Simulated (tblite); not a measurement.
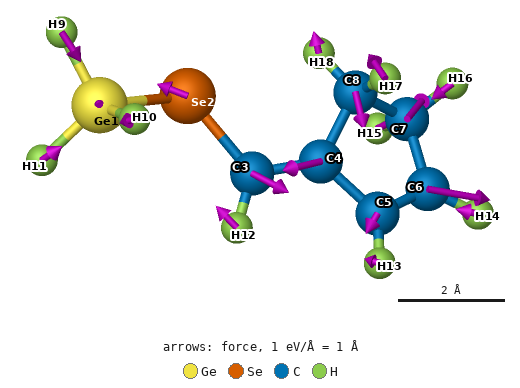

Starting geometry of C$_{6}$H$_{10}$GeSe with the computed forces as purple arrows. A ball-and-stick model, seen at a tilt.

Theory: tblite 0.8.0, GFN2-xTB geometry optimisation, gas phase. 

> Is this structure relaxed? If not, where do the atoms go?

It isn't relaxed: the largest force vector, on C6, is 1.32 eV/Å. The final displacements have little in common with the starting forces (cosine between the two patterns 0.20). The energy falls by 0.612 eV in 113 geometry steps. The atom that moves furthest after the best rigid fit is H17 (1.06 Å). Largest moves by element: H 1.06 Å, Se 0.69 Å, C 0.52 Å, Ge 0.23 Å. Among the contacts that change: Ge1–H9 1.557 → 1.497 Å, Ge1–Se2 2.364 → 2.316 Å, Ge1–H11 1.551 → 1.505 Å, C7–H15 1.131 → 1.092 Å. Among the angles between lasting bonds that change: Ge1–Se2–C3 112.5° → 96.4°, H17–C8–H18 115.4° → 107.1°, Se2–C3–H12 123.8° → 115.5°. Among other motions, torsion angles change about C7–C8 by about 45°, C4–C8 by about 45°, Se2–C3 by about 35°. The run took 3.1 s on 1 thread of Intel(R) Xeon(R) Processor @ 2.50GHz (shared host).
